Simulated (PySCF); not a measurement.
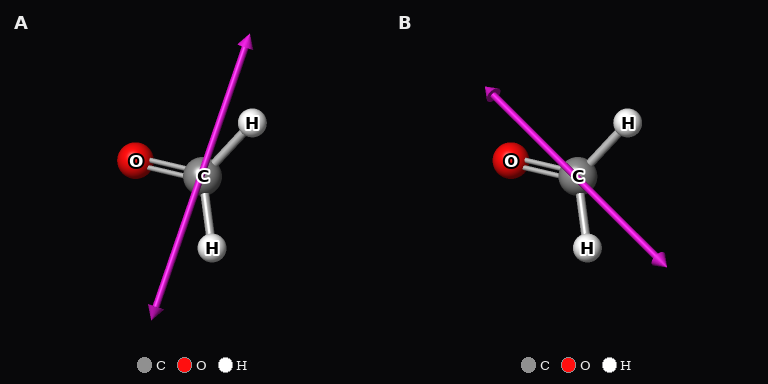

The double arrows show the directions of two transition dipoles from the ground state (lengths mean nothing). Geometry: a frame of a GFN2-xTB molecular-dynamics simulation, not a minimum. Method: TDDFT PBE0/def2-SVPD, vertical, gas phase, core orbitals frozen in the response (PySCF 2.14.0).

One belongs to singlet state 2 and one to singlet state 4. Which is which?

A: state 2, 7.39 eV (168 nm), oscillator strength 0.032, mainly HOMO → LUMO+1 (weight 0.99); polarised in the molecular plane.
B: state 4, 9.01 eV (138 nm), oscillator strength 0.091, mainly HOMO → LUMO+3 (weight 0.71); polarised in the molecular plane.

Cost: the TDDFT PBE0/def2-SVPD run behind this (4 atoms in its input) took 0.75 s of wall time on one thread of Arm Neoverse V2, with a peak memory of 0.28 GiB. The host was shared, so the time is rough.
